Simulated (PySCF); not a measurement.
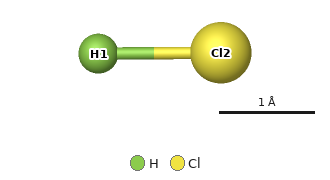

Fig. 1: The structure as given in the input (ball-and-stick view, seen on its broad side; atoms are numbered from 1 in the order of the input). Bond lengths as drawn: Cl–H 1.29 Å.

**HCl: geometry relaxation**

- system: HCl
- method: RKS PBE0-D4/def2-TZVP, density fitting (PySCF 2.14.0)

### Input file
```python
import json, numpy as np
from pyscf import gto, scf, dft, mp, cc
EV, BOHR = 27.211386245988, 0.529177210903
mol = gto.M(atom="""
H -1.337954 0.410206 -0.057735
Cl -2.493685 0.925768 0.205121
""", basis="def2-tzvp", charge=0, spin=0, max_memory=7225, verbose=0)
def mean_field(mol, dm=None):
    mf = dft.RKS(mol, xc="pbe0").density_fit()
    mf.conv_tol = 1e-9; mf.grids.level = 4
    mf.kernel(dm0=dm)
    if not mf.converged: mf = mf.newton().run(mf.mo_coeff, mf.mo_occ)
    assert mf.converged
    return mf
def d4(mol):
    from pyscf.dispersion.dftd4 import DFTD4Dispersion
    real = gto.M(atom=[(mol.atom_pure_symbol(i), mol.atom_coord(i)) for i in range(2)], unit='B', charge=mol.charge, spin=None, basis='def2-svp', verbose=0)
    r = DFTD4Dispersion(real, xc="pbe0", atm=True).get_dispersion(grad=True); return r["energy"], r["gradient"]
def energy_and_gradient(mol, dm=None):
    mf = mean_field(mol, dm); e, g = d4(mol)
    return mf, (mf.e_tot + e) * EV, (mf.nuc_grad_method().kernel()[:2] + g) * EV / BOHR
out = {}
# rational-function steps on a BFGS-updated Hessian; the first Hessian (eV/A^2) comes from GFN2-xTB
H = np.load("h0.npy"); x = mol.atom_coords(unit="A").ravel(); dm = old = None; trust = 0.2; steps = []
for it in range(90):
    mol.set_geom_(x.reshape(-1, 3), unit="A"); mf, e, g = energy_and_gradient(mol, dm); g = g.ravel(); dm = mf.make_rdm1()
    print(f"relax step {it + 1}: E = {e:.6f} eV, largest force component {abs(g).max():.4f} eV/A", flush=True); steps.append([e, x.reshape(-1, 3).tolist(), (-g).reshape(-1, 3).tolist()])
    if abs(g).max() < 0.008: out['converged'] = True; break
    if old is not None:
        s, z = x - old[0], g - old[1]
        if s @ z > 1e-8: H = H + np.outer(z, z) / (s @ z) - np.outer(H @ s, H @ s) / (s @ H @ s)
        trust = max(0.03, trust / 2) if e > old[2] + 1e-4 else min(0.35, trust * 1.3)
    w, V = np.linalg.eigh(H); w = np.maximum(abs(w), 0.08); f = V.T @ g; M = np.diag(np.append(w, 0.0)); M[-1, :-1] = M[:-1, -1] = f
    dx = V @ (-f / (w - np.linalg.eigvalsh(M)[0])); big = np.linalg.norm(dx.reshape(-1, 3), axis=1).max(); dx *= min(1, trust / big)
    old = (x, g, e); x = x + dx
out.update(energy=e, forces=steps[-1][2], positions=steps[-1][1], steps=steps)
out['s2'] = mf.spin_square()[0]; out['nelec'] = mol.nelec
print(f"Total energy {out['energy']:.6f} eV, <S^2> {out['s2']:.4f}")
json.dump(out, open("out.json", "w"), default=float)
```

Launch command:
```bash
OMP_NUM_THREADS=4 python run.py
```

### Log
```
relax step 1: E = -12535.318620 eV, largest force component 0.3807 eV/A
relax step 2: E = -12535.320789 eV, largest force component 0.2027 eV/A
relax step 3: E = -12535.321562 eV, largest force component 0.0075 eV/A
```

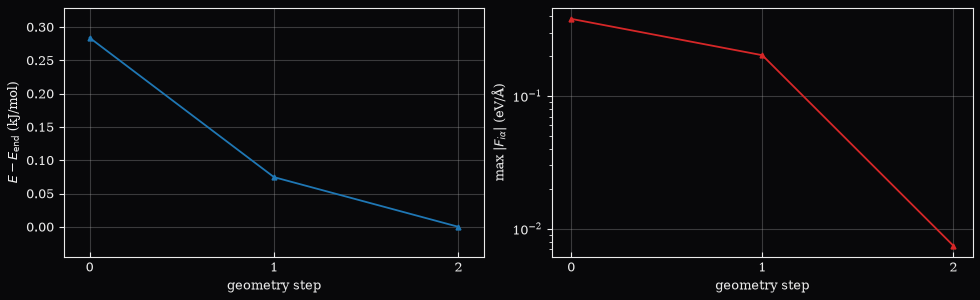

Fig. 2: Progress of the relaxation, step by step (the first geometry is step 0 here and step 1 in the log). The energy falls by 0.28 kJ/mol in 2 geometry steps. Largest force component: 0.38 eV/Å at the start, 0.0075 eV/Å at the end. The largest moves after the best rigid fit, 0.007 Å, are those of H1 and Cl2. By element the largest moves are Cl 0.007 Å, H 0.007 Å. Distances before and after: H1–Cl2 1.293 → 1.279 Å. (Atoms are counted from 1 in the order of the input.)

```
Total energy -12535.321562 eV, <S^2> 0.0000
```

### Trajectory as extended XYZ (Å, eV, eV/Å), 3 frames, from step=1 to step=3
```
2
Properties=species:S:1:pos:R:3:forces:R:3 step=1 energy=-12535.31862
H    -1.3380    0.4102   -0.0577   -0.3807   0.1698   0.0866
Cl   -2.4937    0.9258    0.2051    0.3807  -0.1698  -0.0866
2
Properties=species:S:1:pos:R:3:forces:R:3 step=2 energy=-12535.32079
H    -1.3473    0.4141   -0.0558    0.2027  -0.0905  -0.0461
Cl   -2.4845    0.9218    0.2030   -0.2027   0.0905   0.0461
2
Properties=species:S:1:pos:R:3:forces:R:3 step=3 energy=-12535.32156
H    -1.3442    0.4126   -0.0566   -0.0075   0.0033   0.0017
Cl   -2.4878    0.9231    0.2036    0.0074  -0.0033  -0.0017
```

### Summary

```csv
quantity,value
outcome,converged
total energy,−12535.3216 eV
largest force (length of the vector) at the end,0.008 eV/Å
hardware,"4 threads of Oxide Virtual Turin-like, 27 GiB of memory available, shared host"
wall time,3.5 s (CPU time 8.6 s)
peak memory,0.35 GiB
```
